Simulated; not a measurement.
# ZnO (wurtzite type): from bands to localised orbitals, part 3 of 4

Where do the localised orbitals of ZnO (wurtzite type) sit, how far are they spread, and how do the settings change that? Plan: PBE, anion s p, 6×6×4; PBE, anion s p, 6×6×2; PBE, anion s p, 12×12×4; PBE, anion p, 6×6×4; PBE, metal d and anion p, 6×6×4; PBE, metal d, 6×6×4; r2SCAN, anion s p, 6×6×4; r2SCAN, metal d and anion p, 6×6×4; r2SCAN, metal d, 6×6×4; HSE06, anion s p, 6×6×4; HSE06, anion p, 6×6×4 (level, trial orbitals, Wannier mesh).

Plane waves, PAW. The steps go on from the part before.

## (7) PBE, metal d, 6×6×4

input.yaml reads:

```yaml
crystal:
  lattice:
    - [3.2353408641, 1.0e-10, 0.0]
    - [-1.6176704321, 2.8018873782, 0.0]
    - [0.0, 0.0, 5.2109518316]
  atoms:
    - { symbol: Zn, position: [0.3333333333, 0.6666666667, -0.0023477534] }
    - { symbol: Zn, position: [0.6666666667, 0.3333333333, 0.4976522466] }
    - { symbol: O, position: [0.3333333333, 0.6666666667, 0.3773477534] }
    - { symbol: O, position: [0.6666666667, 0.3333333333, 0.8773477534] }
kpoints:
  mp_grid: { grid: [9, 9, 4] }
  band_path:
    path:
      - [[0.0, 0.0, 0.0], [0.5, 3.269960524431e-17, 0.0], [0.3333333333333, 0.3333333333333, 0.0], [0.0, 0.0, 0.0], [0.0, 0.0, 0.5], [0.5, 3.269960524431e-17, 0.5], [0.3333333333333, 0.3333333333333, 0.5], [0.0, 0.0, 0.5]]
      - [[0.5, 3.269960524431e-17, 0.5], [0.5, 3.269960524431e-17, 0.0]]
      - [[0.3333333333333, 0.3333333333333, 0.5], [0.3333333333333, 0.3333333333333, 0.0]]
    npoints: 10
hamiltonian:
  xc: pbe
scf:
  occupations: { method: fixed }
  n_extra_bands: 6
output:
  forces: false
  stress: false
  eigenvalues: true
  wannier:
    kmesh: [6, 6, 4]
    projections: [{ species: Zn, l: d, shell: 3 }]
    minimise: true
    write_hr: true
    conv_tol: 1.0e-08
    max_iter: 3000
```

The run is started by

```sh
$ dft run input.yaml --threads 4 --pin off --max-ram 3686MiB --backend cpu --events-out ev --progress --plain --runs-dir out
```

The log of the run:

```text
Warning: RAYON_NUM_THREADS=4 ignored (pool sized by the plan → 4); use --threads N
scf.n_extra_bands = 6 over 18 filled bands (N_el = 36.0): the run solves 24 bands
Engine: dft, aarch64-unknown-linux-gnu
Pseudopotentials: kind: paw
Pseudopotential: Zn, paw, valence charge 12, recommended cutoff 420 eV (normal), Zn.paw
Pseudopotential: O, paw, valence charge 6, recommended cutoff 420 eV (normal), O.paw
Functional definition: PBE
  parameter kappa = 0.804
  parameter beta = 0.06672455060314922
  exchange = pbe_x(kappa = kappa, mu = beta*pi^2/3)
  correlation = pbe_c(beta = beta)
Crystal: 4 atoms, lattice volume = 47.238 Å³
Basis set: ecut = 420 eV, 941 PW (Γ)
Bands: 24, of which v1, the nominal top of the filled ones, is band 18 counted from 1 (17 counted from 0)
Symmetry: 12 space group operations
Space group: P63mc (ITA 186), of the structure as read, at distance tolerance 3.6e-5 Å
k-points: 36 of 324 (time reversal used)
Non-local potential: Zn, projectors of the file, l = 0: 2, l = 1: 2, l = 2: 3, l = 3: 1
Non-local potential: O, projectors of the file, l = 0: 2, l = 1: 2, l = 2: 1
PAW form: soft (Blöchl's): semilocal exchange-correlation on the pseudo side does not see the compensation charge
PAW one-centre angular grid: Zn, 590 points (default); XC on 64 Gauss nodes
PAW one-centre angular grid: O, 110 points (default); XC on 64 Gauss nodes
Initial density: superposition of atomic densities (neutral atoms: chi_scale 0, normalization atom), corrected by the library's trained network
Initial wavefunctions: pseudopotential atomic-orbital guess
Functional: x = pbe(κ = 0.804, μ = 0.2195149727645171), c = pbe(β = 0.06672455060314922)
SCF iter   1: F=—  HF=-7773.654124 eV  |F-HF|=—  |Δ(HF+E_count)|=         —  Δρ=6.84e-4  dr2=6.92e-5  ethr=1.77e-3  ⟨swp⟩=5.3  Hψ=3434  notcnv=0  defer=139
preconditioner: auto → Resta (q_TF=auto, 2.608 Å⁻¹)  ε∞=6.3  [insulator: Δε(μ)=0.810 eV  Ē_g=14.121 eV  n_scr=22 (ndim 8)  ℏωp=32.4 eV  f_vac=0.033  ε∞_Penn≈6.3]
SCF iter   2: F=—  HF=-7773.654971 eV  |F-HF|=—  |Δ(HF+E_count)|=   8.48e-4  Δρ=3.96e-4  dr2=2.37e-5  ethr=1.92e-7  ⟨swp⟩=2.9  Hψ=2134  notcnv=0  defer=142
SCF iter   3: F=—  HF=-7773.655059 eV  |F-HF|=—  |Δ(HF+E_count)|=   8.75e-5  Δρ=2.20e-4  dr2=1.02e-5  ethr=6.58e-8  ⟨swp⟩=2.0  Hψ=1387  notcnv=0  defer=142
SCF iter   4: F=—  HF=-7773.655098 eV  |F-HF|=—  |Δ(HF+E_count)|=   3.89e-5  Δρ=7.14e-5  dr2=1.75e-6  ethr=2.85e-8  ⟨swp⟩=2.0  Hψ=1482  notcnv=0  defer=143
SCF iter   5: F=—  HF=-7773.655098 eV  |F-HF|=—  |Δ(HF+E_count)|=   2.54e-7  Δρ=1.97e-5  dr2=1.57e-7  ethr=4.86e-9  ⟨swp⟩=2.3  Hψ=1396  notcnv=0  defer=142
SCF iter   6: F=-7773.655098 eV  HF=-7773.655098 eV  |F-HF|=6.43e-8  |Δ(HF+E_count)|=   2.24e-7  Δρ=1.09e-5  dr2=3.07e-8  ethr=2.78e-10  ⟨swp⟩=8.0  Hψ=3719  notcnv=0
SCF 1 converged in 6 iterations: F = -7773.655098 eV  dr2 = 3.07e-8
NSCF: frozen V_eff on 93 k-points
NSCF: frozen V_eff on 24 k-points
the Wannier pass solved 24 of the 144 points of its mesh, and has the states at the others by symmetry: states obtained by the crystal's operations at points that were solved too leave a residual of 2.25e-13 eV (read by the count's bands and the next), within 6.67e-6 eV
SCF converged after 6 iterations
Free energy (F): -7773.655098 eV
Harris-Foulkes:  -7773.655098 eV  (|F-HF|=6.43e-8)
Internal energy: -7773.655098 eV  (E = F + TS)
E sigma→0 (E₀):  -7773.655098 eV
Fermi energy:    7.343598 eV
--- Per-component energies (eV) ---
  E_band       = 68.844223
  E_kinetic    = 612.399339
  E_local      = -3991.610628  (includes V_loc(G=0)·N_el)
  E_nonlocal   = 1335.455332
  E_hartree    = 1641.060834
  E_xc         = -420.214358
  E_vxc        = -290.212973  (∫ρ·V_xc dr)
  E_paw        = -3980.485526  (= ΣΔE_a)
  E_vpaw       = -879.316671  (= ΣTr[D̂ρ^β])
  E_aug_tail   = 0.004192  (compensation charges beyond the density's cutoff)
  E_ewald      = -2970.264283
  E_smearing   = -0.000000  (= −TS)
  E_closure    = 0.000000  (closes the sum)
  Σ components = -7773.655098   (vs F -7773.655098, Δ=0.00e0)
--- Band table (eV; the first three rows and the last of 36) ---
  k-point 0: bands = ["-10.7977", "-10.0614", "1.5981", "1.5981", "1.6516", "1.6607", "1.7920", "1.7920", "2.7999", "2.7999", "3.0131", "3.0131", "3.2926", "6.5435", "6.5435", "7.2510", "7.3436", "7.3436", "8.1515", "12.6094", "15.5777", "20.3008", "20.3008", "21.4064"]
  k-point 1: bands = ["-10.6951", "-10.1747", "1.4664", "1.5439", "1.6142", "1.6142", "1.7501", "1.7501", "2.8418", "2.8418", "2.9938", "2.9938", "3.9178", "6.3046", "6.6629", "6.6629", "7.2288", "7.2288", "9.2850", "12.0872", "16.0562", "19.6789", "20.3227", "20.3227"]
  k-point 2: bands = ["-10.4402", "-10.4402", "1.3894", "1.3894", "1.6695", "1.6695", "1.6695", "1.6695", "2.9286", "2.9286", "2.9286", "2.9286", "5.0920", "5.0920", "6.9478", "6.9478", "6.9478", "6.9478", "10.8211", "10.8211", "17.4544", "17.4544", "20.5821", "20.5821"]
  k-point 35: bands = ["-9.9206", "-9.9206", "1.5767", "1.5767", "1.8093", "1.8093", "2.3707", "2.3707", "2.8059", "2.8059", "3.3360", "3.3360", "3.6163", "3.6163", "4.6308", "4.6308", "6.0845", "6.0845", "15.3760", "15.3760", "15.3848", "15.3848", "16.2325", "16.2325"]
Wannier search: line search 1 of at most 3000: gauge-dependent spread (as the search counts it) 0.2414014 Å², largest recent change 1.8e-2 Å² and fall left 3.3e-5 Å² against conv_tol 1.0e-8 Å², 0 stops escaped
WARN: <dir> 214 periodic images of 212 elements of H(R) lie 4.88e-4 to 1.95e-3 Å beyond their element's nearest image, near the 9.77e-4 Å window within which an element is shared among its images; whether they share it moves the interpolated H(k) by 1.4e-2 eV (Frobenius norm, root mean square over the Brillouin zone); at the model's own mesh points H(k) does not change
```

Wall time 6.3 s (4 threads of Arm Neoverse N1, shared host); peak memory 0.36 GiB.

wannier.win, as written (k points left out):

```
! dft wannier90 interface
! projections by site (counted from 0) and shell: 0 3D, 1 3D
! states of the run's bands (counted from 1): combinations of 3-18
! their least projectability: 0.8470
num_bands = 10
num_wann  = 10
num_iter  = 2000
conv_tol = 1e-8
conv_window = 5
guiding_centres = true
write_hr = true

begin unit_cell_cart
Ang
  3.2353408641216523  7.886766798414011e-11  0.0
  -1.6176704321291273  2.8018873781918145  0.0
  0.0  0.0  5.2109518316
end unit_cell_cart

begin atoms_frac
Zn  0.3333333333333333  0.6666666666666666  -0.0023477534
Zn  0.6666666666666666  0.3333333333333333  0.4976522466
O  0.3333333333333333  0.6666666666666666  0.3773477534
O  0.6666666666666666  0.3333333333333333  0.8773477534
end atoms_frac

mp_grid = 6 6 4
```

wannier.win names the bands that the functions span: combinations of 3-18 (counted from 1; 18 are filled). Combinations are drawn from entangled bands, so such a model needn't follow any one band.

The head of wannier.spreads.toml:

```toml
omega_i_ang2 = 7.730740480787119
omega_d_ang2 = 0.022311409187238576
omega_od_ang2 = 0.20491063730565967
omega_total_ang2 = 7.957962527280017
least_projectability = 0.8469908504129031
b_vectors_match_mmn = true
n_iter = 35
converged = true
rejected_fitted_steps = 1
```

The functions (centres in Å, on-site energies from the top of the filled bands):

```csv
n,x,y,z,spread (Å²),on-site (eV),nearest atoms,distance (Å)
1,-0.029,1.851,0.067,0.931,-4.929,Zn1,0.09
2,-0.001,1.866,-0.015,0.632,-4.660,Zn1,0.00
3,0.000,1.870,-0.015,0.631,-4.660,Zn1,0.00
4,-0.027,1.949,-0.058,0.892,-4.941,Zn1,0.10
5,0.057,1.804,-0.058,0.892,-4.941,Zn1,0.10
6,1.647,0.951,2.673,0.931,-4.929,Zn2,0.09
7,1.619,0.935,2.591,0.632,-4.660,Zn2,0.00
8,1.617,0.933,2.591,0.631,-4.660,Zn2,0.00
9,1.644,0.853,2.547,0.892,-4.941,Zn2,0.10
10,1.561,0.998,2.547,0.892,-4.941,Zn2,0.10
```

The largest hoppings ⟨m, 0|H|n, R⟩, one of each Hermitian pair (signs follow the phases of the functions):

```
 m   n       R  distance (Å)  t (eV)
 5   5   1 0 0          3.24  -0.164
10  10   1 0 0          3.24  -0.164
 4   4   1 1 0          3.24  -0.164
 9   9   1 1 0          3.24  -0.164
 1   9   0 1 0          3.07  -0.153
 4   6  0 1 -1          3.07  -0.153
 1  10   0 0 0          3.07  -0.153
 6   5   0 0 1          3.07  -0.153
```

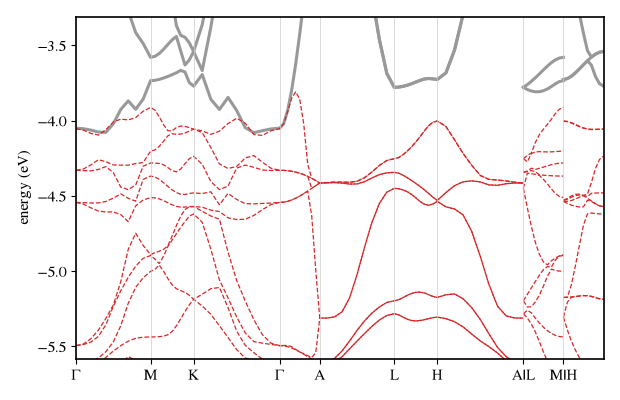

Computed bands near the gap (grey) and the bands interpolated from the model (red, dashed), from the top of the filled bands. Only the window of the computed bands is shown.

Along the path each interpolated band stays within 0.23, 0.23, 0.21, 0.20, 0.46, 0.56, 0.09, 0.23, 0.32, 0.43 eV of the nearest computed level, from the lowest band up.

## (8) r2SCAN, anion s p, 6×6×4

Edit input.yaml of step 7 so:

```diff
@@ -19,3 +19,3 @@
 hamiltonian:
-  xc: pbe
+  xc: r2scan
 scf:
@@ -29,3 +29,3 @@
     kmesh: [6, 6, 4]
-    projections: [{ species: Zn, l: d, shell: 3 }]
+    projections: [{ species: O, l: s, shell: 2 }, { species: O, l: p, shell: 2 }]
     minimise: true
```

The run is started by

```sh
$ dft run input.yaml --threads 4 --pin off --max-ram 3686MiB --backend cpu --events-out ev --progress --plain --runs-dir out
```

The log of the run (excerpt; [...] marks lines left out):

```text
Warning: RAYON_NUM_THREADS=4 ignored (pool sized by the plan → 4); use --threads N
scf.n_extra_bands = 6 over 18 filled bands (N_el = 36.0): the run solves 24 bands
[...]
[... 1 set-up line as earlier in the session ...]
Pseudopotential: Zn, paw, valence charge 12, recommended cutoff 500 eV (meta_gga), Zn.paw
Pseudopotential: O, paw, valence charge 6, recommended cutoff 500 eV (meta_gga), O.paw
Functional definition: r2SCAN
[...]
Crystal: 4 atoms, lattice volume = 47.238 Å³
[...]
SCF converged after 8 iterations
Free energy (F): -7789.852702 eV
[...]
E sigma→0 (E₀):  -7789.852702 eV
Fermi energy:    6.969170 eV
[...]
--- Band table (eV; the first three rows and the last of 36) ---
[... band rows left out ...]
[...]
Wannier search: line search 1 of at most 3000: gauge-dependent spread (as the search counts it) 1.4990452 Å², largest recent change 1.9e-1 Å² and fall left 2.1e-2 Å² against conv_tol 1.0e-8 Å², 0 stops escaped
```

Run time: 11 s. Hardware: 4 threads of Arm Neoverse N1, shared host; peak memory 0.47 GiB.

wannier.win names the bands that the functions span: 1-2, combinations of 3-18 (counted from 1; 18 are filled). Combinations are drawn from entangled bands, so such a model needn't follow any one band.

The head of wannier.spreads.toml:

```toml
omega_i_ang2 = 11.068976702456155
omega_d_ang2 = 0.010659604393186103
omega_od_ang2 = 0.4872231229482343
omega_total_ang2 = 11.566859429797574
least_projectability = 0.7502796214161856
b_vectors_match_mmn = true
n_iter = 27
converged = true
rejected_fitted_steps = 1
```

The functions (centres in Å, on-site energies from the top of the filled bands):

```csv
n,x,y,z,spread (Å²),on-site (eV),nearest atoms,distance (Å)
1,-0.338,1.673,2.108,1.415,-6.463,O3,0.42
2,1.956,1.129,4.713,1.415,-6.463,O4,0.42
3,0.000,1.868,1.564,1.539,-6.566,O3,0.40
4,0.338,1.673,2.108,1.415,-6.463,O3,0.42
5,0.000,2.258,2.108,1.415,-6.463,O3,0.42
6,1.618,0.934,4.169,1.539,-6.566,O4,0.40
7,1.280,1.129,4.713,1.415,-6.463,O4,0.42
8,1.618,0.544,4.713,1.415,-6.463,O4,0.42
```

Along the path each interpolated band stays within 0.01, 0.01, 0.99, 0.99, 0.37, 0.29, 0.25, 0.17 eV of the nearest computed level, from the lowest band up.

## (9) r2SCAN, metal d and anion p, 6×6×4

Edit input.yaml of step 8 so:

```diff
@@ -29,3 +29,3 @@
     kmesh: [6, 6, 4]
-    projections: [{ species: O, l: s, shell: 2 }, { species: O, l: p, shell: 2 }]
+    projections: [{ species: Zn, l: d, shell: 3 }, { species: O, l: p, shell: 2 }]
     minimise: true
@@ -34 +34,5 @@
     max_iter: 3000
+  write_density: true
+  write_potential: true
+  elf: true
+  volumetric_format: npy
```

The run is started by

```sh
$ dft run input.yaml --threads 4 --pin off --max-ram 3686MiB --backend cpu --events-out ev --progress --plain --runs-dir out
```

The log of the run (excerpt; [...] marks lines left out):

```text
Warning: RAYON_NUM_THREADS=4 ignored (pool sized by the plan → 4); use --threads N
scf.n_extra_bands = 6 over 18 filled bands (N_el = 36.0): the run solves 24 bands
[...]
[... 4 set-up lines as earlier in the session ...]
[...]
Crystal: 4 atoms, lattice volume = 47.238 Å³
Basis set: ecut = 500 eV, 1165 PW (Γ), exchange–correlation on 96×96×160 points (64 copies of the dense FFT grid, shifted against one another)
[...]
SCF converged after 8 iterations
Free energy (F): -7789.852702 eV
[...]
E sigma→0 (E₀):  -7789.852702 eV
Fermi energy:    6.969170 eV
[...]
--- Band table (eV; the first three rows and the last of 36) ---
[... band rows left out ...]
[...]
Wannier search: line search 1 of at most 3000: gauge-dependent spread (as the search counts it) 0.2540614 Å², largest recent change 5.5e-2 Å² and fall left 8.5e-6 Å² against conv_tol 1.0e-8 Å², 0 stops escaped
WARN: <dir> 696 periodic images of 678 elements of H(R) lie 4.88e-4 to 1.95e-3 Å beyond their element's nearest image, near the 9.77e-4 Å window within which an element is shared among its images; whether they share it moves the interpolated H(k) by 2.9e-3 eV (Frobenius norm, root mean [...]
```

It took 12 s on 4 threads of Arm Neoverse N1, shared host; peak memory 0.47 GiB.

wannier.win names the bands that the functions span: 3-18 (counted from 1; 18 are filled).

The head of wannier.spreads.toml:

```toml
omega_i_ang2 = 8.960024152345909
omega_d_ang2 = 0.0015806315240079177
omega_od_ang2 = 0.25236666314433936
omega_total_ang2 = 9.213971447014256
least_projectability = 0.8494753039453793
b_vectors_match_mmn = true
n_iter = 36
converged = true
rejected_fitted_steps = 0
```

The functions (centres in Å, on-site energies from the top of the filled bands):

| n | x | y | z | spread (Å²) | on-site (eV) | nearest atoms | distance (Å) |
| --- | --- | --- | --- | --- | --- | --- | --- |
| 1 | 0.000 | 1.867 | -0.035 | 0.341 | -4.271 | Zn1 | 0.02 |
| 2 | -0.001 | 1.867 | 0.001 | 0.322 | -4.408 | Zn1 | 0.01 |
| 3 | 0.000 | 1.871 | 0.000 | 0.321 | -4.418 | Zn1 | 0.01 |
| 4 | -0.005 | 1.850 | -0.014 | 0.331 | -4.328 | Zn1 | 0.02 |
| 5 | 0.005 | 1.885 | -0.015 | 0.329 | -4.339 | Zn1 | 0.02 |
| 6 | 1.618 | 0.935 | 2.571 | 0.341 | -4.271 | Zn2 | 0.02 |
| 7 | 1.617 | 0.935 | 2.607 | 0.322 | -4.408 | Zn2 | 0.01 |
| 8 | 1.618 | 0.931 | 2.606 | 0.320 | -4.418 | Zn2 | 0.01 |
| 9 | 1.614 | 0.952 | 2.592 | 0.331 | -4.328 | Zn2 | 0.02 |
| 10 | 1.622 | 0.917 | 2.591 | 0.329 | -4.339 | Zn2 | 0.02 |
| 11 | -0.003 | 1.866 | 1.917 | 1.000 | -3.336 | O3 | 0.05 |
| 12 | 0.020 | 1.835 | 1.992 | 0.981 | -3.373 | O3 | 0.05 |
| 13 | -0.017 | 1.903 | 1.992 | 0.981 | -3.373 | O3 | 0.05 |
| 14 | 1.615 | 0.936 | 4.523 | 1.000 | -3.336 | O4 | 0.05 |
| 15 | 1.638 | 0.967 | 4.598 | 0.981 | -3.373 | O4 | 0.05 |
| 16 | 1.600 | 0.899 | 4.598 | 0.981 | -3.373 | O4 | 0.05 |

Along the path each interpolated band stays within 0.01, 0.00, 0.00, 0.00, 0.00, 0.01, 0.00, 0.00, 0.00, 0.00, 0.02, 0.04 and so on, 0.07 at most for the rest, eV of the nearest computed level, from the lowest band up.

[end of part 3 of 4]
